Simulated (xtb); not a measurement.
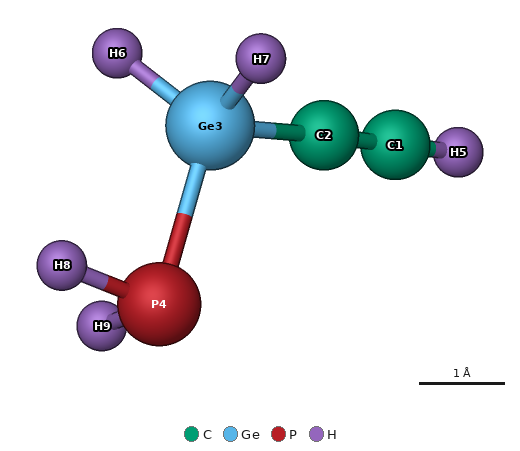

The structure (ball-and-stick view, seen at a tilt; atoms are numbered from 1 in the order of the input). Sticks mark near contacts. Bond lengths as drawn: C–C 1.20 Å, C–Ge 1.90 Å, C–H 1.05 Å, Ge–H 1.51 Å, Ge–P 2.30 Å and H–P 1.39 Å.

C2H5GeP: frequency calculation

System: C2H5GeP.
Method: GFN2-xTB (xtb 6.7.1).

The geometry was optimised with GFN2-xTB.

The input (input.xyz):
```
9
start
C     -0.168678     1.752113    -1.901688
C      0.183765     0.930136    -1.097331
Ge     0.676549    -0.377333     0.190829
P     -1.201302    -1.452971     0.961028
H     -0.464390     2.472220    -2.611171
H      1.503788     0.351410     1.225675
H      1.609939    -1.332305    -0.509166
H     -0.525600    -1.995552     2.047130
H     -1.614080    -0.347717     1.694694
```

File xcontrol:
```
$chrg 0
$spin 0
$hess
   sccacc=1
$end
```

Launch command:
```bash
xtb input.xyz -I xcontrol --hess --parallel 1 > out.txt
```

What the program printed:
```
* xtb version 6.7.1
   ID    Z sym.   atoms
    1    6 C      1, 2
    2   32 Ge     3
    3   15 P      4
    4    1 H      5-9

           -------------------------------------------------
          |                Calculation Setup                |
           -------------------------------------------------

          program call               : xtb input.xyz -I xcontrol --hess --parallel 1
          coordinate file            : input.xyz
          omp threads                :                     1

           -------------------------------------------------
          |                 G F N 2 - x T B                 |
           -------------------------------------------------

      * Hamiltonian:
        H0-scaling (s, p, d)           1.850000    2.230000    2.230000
        zeta-weighting                 0.500000
      * Dispersion:
        s8                             2.700000
        a1                             0.520000
        a2                             5.000000
        s9                             5.000000
      * Repulsion:
        kExp                           1.500000    1.000000
        rExp                           1.000000
      * Coulomb:
        alpha                          2.000000
        third order                    shell-resolved
        anisotropic                    true
        a3                             3.000000
        a5                             4.000000
        cn-shift                       1.200000
        cn-exp                         4.000000
        max-rad                        5.000000

          ...................................................
          :                      SETUP                      :
          :.................................................:
          :  # basis functions                  33          :
          :  # atomic orbitals                  31          :
          :  # shells                           15          :
          :  # electrons                        22          :
          :  max. iterations                   250          :
          :  Hamiltonian                  GFN2-xTB          :
          :  restarted?                      false          :
          :  GBSA solvation                  false          :
          :  PC potential                    false          :
          :  electronic temp.          300.0000000     K    :
          :  accuracy                    1.0000000          :
          :  -> integral cutoff          0.2500000E+02      :
          :  -> integral neglect         0.1000000E-07      :
          :  -> SCF convergence          0.1000000E-05 Eh   :
          :  -> wf. convergence          0.1000000E-03 e    :
          :  Broyden damping             0.4000000          :
          :  net charge                          0          :
          :  unpaired electrons                  0          :
          ...................................................

 iter      E             dE          RMSdq      gap      omega  full diag
   1    -11.2435097 -0.112435E+02  0.784E+00    4.36       0.0  T
   2    -11.2042450  0.392647E-01  0.712E+00    4.84       1.0  T
   3    -11.3581237 -0.153879E+00  0.314E+00    5.06       1.0  T
   4    -11.3564019  0.172175E-02  0.152E+00    5.02       1.0  T
   5    -11.3550878  0.131408E-02  0.121E+00    5.05       1.0  T
   6    -11.3662478 -0.111600E-01  0.375E-01    5.03       1.0  T
   7    -11.3664999 -0.252083E-03  0.588E-02    5.04       1.0  T
   8    -11.3665070 -0.702421E-05  0.101E-02    5.03       3.3  T
   9    -11.3665071 -0.152997E-06  0.319E-03    5.03      10.4  T
  10    -11.3665071 -0.239335E-08  0.808E-04    5.03      41.3  T
  11    -11.3665071 -0.183482E-09  0.246E-04    5.03     135.4  T

   *** convergence criteria satisfied after 11 iterations ***

         #    Occupation            Energy/Eh            Energy/eV
      -------------------------------------------------------------
         1        2.0000           -0.6623196             -18.0226
       ...           ...                  ...                  ...
         5        2.0000           -0.4718981             -12.8410
         6        2.0000           -0.4547005             -12.3730
         7        2.0000           -0.4416935             -12.0191
         8        2.0000           -0.4355248             -11.8512
         9        2.0000           -0.4263120             -11.6005
        10        2.0000           -0.4183020             -11.3826
        11        2.0000           -0.3955323             -10.7630 (HOMO)
        12                         -0.2105053              -5.7281 (LUMO)
        13                         -0.2027663              -5.5176
        14                         -0.1926839              -5.2432
        15                         -0.1717422              -4.6733
        16                         -0.1270888              -3.4583
       ...                                ...                  ...
        31                          1.3198106              35.9139
      -------------------------------------------------------------
                  HL-Gap            0.1850270 Eh            5.0348 eV
             Fermi-level           -0.3030188 Eh           -8.2456 eV

 SCC (total)                   0 d,  0 h,  0 min,  0.005 sec
 SCC setup                      ...        0 min,  0.000 sec (  1.162%)
 Dispersion                     ...        0 min,  0.000 sec (  0.557%)
 classical contributions        ...        0 min,  0.000 sec (  0.207%)
 integral evaluation            ...        0 min,  0.001 sec ( 20.634%)
 iterations                     ...        0 min,  0.003 sec ( 46.813%)
 molecular gradient             ...        0 min,  0.002 sec ( 28.931%)
 printout                       ...        0 min,  0.000 sec (  1.546%)

         :::::::::::::::::::::::::::::::::::::::::::::::::::::
         ::                     SUMMARY                     ::
         :::::::::::::::::::::::::::::::::::::::::::::::::::::
         :: total energy             -11.188581608929 Eh    ::
         :: gradient norm              0.000069199592 Eh/a0 ::
         :: HOMO-LUMO gap              5.034841435862 eV    ::
         ::.................................................::
         :: SCC energy               -11.366502836337 Eh    ::
         :: -> isotropic ES           -0.001087361442 Eh    ::
         :: -> anisotropic ES          0.000901619702 Eh    ::
         :: -> anisotropic XC          0.010577726909 Eh    ::
         :: -> dispersion             -0.005572007520 Eh    ::
         :: repulsion energy           0.177921227408 Eh    ::
         :: add. restraining           0.000000000000 Eh    ::
         :: total charge               0.000000000000 e     ::
         :::::::::::::::::::::::::::::::::::::::::::::::::::::

           -------------------------------------------------
          |                Numerical Hessian                |
           -------------------------------------------------
step length          :   0.00500
SCC accuracy         :   1.00000
Hessian scale factor :   1.00000
frozen atoms in %    :   0.00000    0
RMS gradient         :   0.00007
estimated CPU  time      0.00 min

writing file <hessian>.

 projected vibrational frequencies (cm⁻¹)
eigval :       -0.00    -0.00    -0.00    -0.00     0.00     0.00
eigval :       77.08    91.91   201.46   250.42   357.84   372.27
eigval :      512.34   596.79   631.85   678.08   682.24   718.38
eigval :      740.35   831.73  1122.16  1883.27  1953.85  2182.62
eigval :     2255.36  2319.20  3342.24
           -------------------------------------------------
          |                Property Printout                |
           -------------------------------------------------

    * Orbital Energies and Occupations

         #    Occupation            Energy/Eh            Energy/eV
      -------------------------------------------------------------
         1        2.0000           -0.6623190             -18.0226
         2        2.0000           -0.6212399             -16.9048
         3        2.0000           -0.6008400             -16.3497
         4        2.0000           -0.5176273             -14.0854
         5        2.0000           -0.4718972             -12.8410
         6        2.0000           -0.4547004             -12.3730
         7        2.0000           -0.4416940             -12.0191
         8        2.0000           -0.4355248             -11.8512
         9        2.0000           -0.4263118             -11.6005
        10        2.0000           -0.4183022             -11.3826
        11        2.0000           -0.3955321             -10.7630 (HOMO)
        12                         -0.2105051              -5.7281 (LUMO)
        13                         -0.2027653              -5.5175
        14                         -0.1926840              -5.2432
        15                         -0.1717422              -4.6733
        16                         -0.1270894              -3.4583
        17                         -0.0859883              -2.3399
        18                         -0.0445242              -1.2116
        19                         -0.0341976              -0.9306
        20                          0.0384623               1.0466
        21                          0.0441250               1.2007
        22                          0.0819639               2.2304
       ...                                ...                  ...
        31                          1.3198107              35.9139
      -------------------------------------------------------------
                  HL-Gap            0.1850270 Eh            5.0348 eV
             Fermi-level           -0.3030186 Eh           -8.2456 eV

     #   Z          covCN         q      C6AA      α(0)
     1   6 C        1.911    -0.080    33.292     9.318
     2   6 C        1.877    -0.071    33.061     9.287
     3  32 Ge       3.713     0.130   169.201    23.354
     4  15 P        2.897    -0.105   165.066    23.085
     5   1 H        0.928     0.079     1.986     2.204
     6   1 H        0.935    -0.021     3.439     2.900
     7   1 H        0.936    -0.030     3.630     2.979
     8   1 H        0.977     0.047     2.352     2.397
     9   1 H        0.977     0.051     2.306     2.373

 Mol. C6AA /au·bohr⁶  :       2071.240980
 Mol. C8AA /au·bohr⁸  :      96417.715770
 Mol. α(0) /au        :         77.896750

Wiberg/Mayer (AO) data.
largest (>0.10) Wiberg bond orders for each atom

 ---------------------------------------------------------------------------
     #   Z sym  total        # sym  WBO       # sym  WBO       # sym  WBO
 ---------------------------------------------------------------------------
     1   6 C    3.974 --     2 C    2.892     5 H    0.963
     2   6 C    3.956 --     1 C    2.892     3 Ge   0.927
     3  32 Ge   3.728 --     4 P    0.982     2 C    0.927     7 H    0.837
                             6 H    0.827
     4  15 P    3.105 --     3 Ge   0.982     8 H    0.957     9 H    0.955
     5   1 H    0.991 --     1 C    0.963
     6   1 H    1.000 --     3 Ge   0.827
     7   1 H    0.999 --     3 Ge   0.837
     8   1 H    0.997 --     4 P    0.957
     9   1 H    0.997 --     4 P    0.955
 ---------------------------------------------------------------------------

Topologies differ in total number of bonds
Writing topology from bond orders to xtbtopo.mol

molecular dipole:
                 x           y           z       tot (Debye)
 q only:       -0.015       0.028       0.224
   full:        0.021       0.148       0.411       1.111
molecular quadrupole (traceless):
                xx          xy          yy          xz          yz          zz
 q only:       -1.083      -0.884      -0.168       0.109      -1.532       1.251
  q+dip:       -3.922      -3.533       0.263       1.668      -4.369       3.659
   full:       -3.365      -3.398      -0.200       0.363      -3.250       3.565

           -------------------------------------------------
Molecule has no symmetry elements
It seems to be the C1 point group
          |               Frequency Printout                |
           -------------------------------------------------
 projected vibrational frequencies (cm⁻¹)
eigval :       -0.00    -0.00    -0.00    -0.00     0.00     0.00
eigval :       77.08    91.91   201.46   250.42   357.84   372.27
eigval :      512.34   596.79   631.85   678.08   682.24   718.38
eigval :      740.35   831.73  1122.16  1883.27  1953.85  2182.62
eigval :     2255.36  2319.20  3342.24
 reduced masses (amu)
   1: 47.82   2: 26.26   3: 30.10   4: 51.79   5: 56.39   6: 12.57   7: 20.47   8: 10.62
   9:  9.72  10: 13.67  11: 17.03  12: 30.07  13: 27.76  14:  3.29  15:  2.90  16:  3.06
  17:  2.96  18:  3.51  19:  3.02  20:  1.88  21:  1.95  22:  1.68  23:  2.07  24: 11.03
  25:  1.87  26:  1.99  27:  2.50
 IR intensities (km·mol⁻¹)
   1:  0.06   2:  0.17   3:  0.24   4:  0.04   5:  0.07   6:  0.33   7:  1.61   8: 12.24
   9:  0.90  10: 11.53  11: 43.20  12: 18.59  13: 46.72  14: 21.02  15:188.30  16:125.07
  17: 93.22  18: 91.36  19: 36.96  20:253.61  21:  8.28  22:276.45  23:447.26  24: 12.08
  25: 94.31  26:149.98  27:  0.10
 Raman intensities (Ä⁴*amu⁻¹)
   1:  0.00   2:  0.00   3:  0.00   4:  0.00   5:  0.00   6:  0.00   7:  0.00   8:  0.00
   9:  0.00  10:  0.00  11:  0.00  12:  0.00  13:  0.00  14:  0.00  15:  0.00  16:  0.00
  17:  0.00  18:  0.00  19:  0.00  20:  0.00  21:  0.00  22:  0.00  23:  0.00  24:  0.00
  25:  0.00  26:  0.00  27:  0.00
 output can be read by thermo (or use thermo option).
 writing <g98.out> molden fake output.
 recommended (thermochemical) frequency scaling factor: 1.0
           -------------------------------------------------
          |             Thermodynamic Functions             |
           -------------------------------------------------

c1  symmetry found (for desy threshold:  0.10E+00) used in thermo

          ...................................................
          :                      SETUP                      :
          :.................................................:
          :  # frequencies                          21      :
          :  # imaginary freq.                       0      :
          :  linear?                             false      :
          :  only rotor calc.                    false      :
          :  symmetry                               c1      :
          :  rotational number                       1      :
          :  scaling factor                  1.0000000      :
          :  rotor cutoff                   50.0000000 cm⁻¹ :
          :  imag. cutoff                  -20.0000000 cm⁻¹ :
          :.................................................:

    mode    ω/cm⁻¹     T·S(HO)/kcal·mol⁻¹    T·S(FR)/kcal·mol⁻¹   T·S(vib)
   ------------------------------------------------------------------------
       1     77.08    -1.18180 ( 84.96%)    -0.92800 ( 15.04%)    -1.14363
       2     91.91    -1.07902 ( 91.95%)    -0.87595 (  8.05%)    -1.06266
       3    201.46    -0.63199 ( 99.62%)    -0.64360 (  0.38%)    -0.63204
       4    250.42    -0.51508 ( 99.84%)    -0.57917 (  0.16%)    -0.51518
   ------------------------------------------------------------------------

   temp. (K)  partition function   enthalpy   heat capacity  entropy
                                   cal/mol     cal/K/mol   cal/K/mol   J/K/mol
 298.15  VIB   42.8                 2713.259     17.798     16.385
         ROT  0.182E+06              888.752      2.981     27.048
         INT  0.779E+07             3602.011     20.779     43.433
         TR   0.148E+28             1481.254      4.968     40.542
         TOT                        5083.2651    25.7469    83.9751   351.3519

       T/K    H(0)-H(T)+PV         H(T)/Eh          T*S/Eh         G(T)/Eh
   ------------------------------------------------------------------------
    298.15    0.810070E-02    0.577681E-01    0.398993E-01    0.178688E-01
   ------------------------------------------------------------------------

         :::::::::::::::::::::::::::::::::::::::::::::::::::::
         ::                  THERMODYNAMIC                  ::
         :::::::::::::::::::::::::::::::::::::::::::::::::::::
         :: total free energy         -11.170712813170 Eh   ::
         ::.................................................::
         :: total energy              -11.188581608974 Eh   ::
         :: zero point energy           0.049667386295 Eh   ::
         :: G(RRHO) w/o ZPVE           -0.031798590491 Eh   ::
         :: G(RRHO) contrib.            0.017868795804 Eh   ::
         :::::::::::::::::::::::::::::::::::::::::::::::::::::

           -------------------------------------------------
          | TOTAL ENERGY              -11.188581608974 Eh   |
          | TOTAL ENTHALPY            -11.130813524130 Eh   |
          | TOTAL FREE ENERGY         -11.170712813170 Eh   |
          | GRADIENT NORM               0.000069446693 Eh/α |
          | HOMO-LUMO GAP               5.034842138728 eV   |
           -------------------------------------------------

------------------------------------------------------------------------
------------------------------------------------------------------------
 total:
 *  cpu-time:     0 d,  0 h,  0 min,  0.223 sec
 * ratio c/w:     0.999 speedup
 SCF:
 *  cpu-time:     0 d,  0 h,  0 min,  0.005 sec
 * ratio c/w:     1.000 speedup
 analytical hessian:
 *  cpu-time:     0 d,  0 h,  0 min,  0.210 sec
 * ratio c/w:     0.999 speedup
```

File vibspectrum:
```
$vibrational spectrum
#  mode     symmetry     wave number   IR intensity    selection rules
#                         cm**(-1)      (km*mol⁻¹)        IR
     1                      -0.00         0.00000          -
     2                      -0.00         0.00000          -
     3                      -0.00         0.00000          -
     4                      -0.00         0.00000          -
     5                       0.00         0.00000          -
     6                       0.00         0.00000          -
     7        a             77.08         1.60788         YES
     8        a             91.91        12.23950         YES
     9        a            201.46         0.90454         YES
    10        a            250.42        11.52507         YES
    11        a            357.84        43.19599         YES
    12        a            372.27        18.59155         YES
    13        a            512.34        46.71914         YES
    14        a            596.79        21.02093         YES
    15        a            631.85       188.29660         YES
    16        a            678.08       125.07353         YES
    17        a            682.24        93.21848         YES
    18        a            718.38        91.35707         YES
    19        a            740.35        36.95509         YES
    20        a            831.73       253.61217         YES
    21        a           1122.16         8.27854         YES
    22        a           1883.27       276.45045         YES
    23        a           1953.85       447.26431         YES
    24        a           2182.62        12.08012         YES
    25        a           2255.36        94.30929         YES
    26        a           2319.20       149.98242         YES
    27        a           3342.24         0.10255         YES
$end
```

Standard error:
```
normal termination of xtb
```

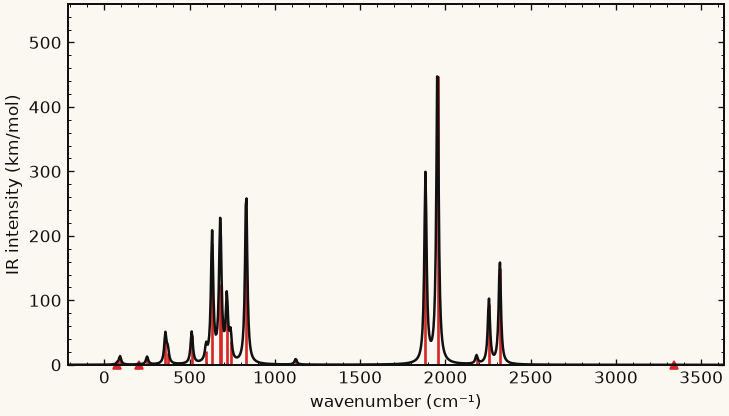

Harmonic infrared spectrum, unscaled: sticks (degenerate modes added up, dark ones marked on the axis) with a Lorentzian envelope of 16 cm⁻¹ full width, scaled to the tallest stick. 21 modes from 77 to 3342 cm⁻¹, none imaginary. The strongest line is at 1954 cm⁻¹ (447 km/mol).

Results in brief:

```json
{"quantity": "outcome", "value": "converged"}
{"quantity": "electrons treated", "value": "22"}
{"quantity": "total energy", "value": "−11.188582 hartree"}
{"quantity": "dispersion energy", "value": "−0.005572 hartree"}
{"quantity": "basis functions", "value": "33"}
{"quantity": "HOMO", "value": "−10.76 eV"}
{"quantity": "LUMO", "value": "−5.73 eV"}
{"quantity": "zero-point energy", "value": "0.049667 hartree"}
{"quantity": "dipole moment", "value": "1.11 D"}
{"quantity": "wavenumbers, lowest and highest", "value": "77 and 3342 cm⁻¹"}
{"quantity": "hardware", "value": "1 thread of Intel Xeon @ 2.60GHz (Ice Lake), 24 GiB of memory available, shared host"}
{"quantity": "peak memory", "value": "0.073 GiB"}
```

Settings chosen away from the usual ones: method = gfn2-xtb; task = frequencies; x = {"hess_scc_accuracy": 1}; geo = {"prev": "A"}.
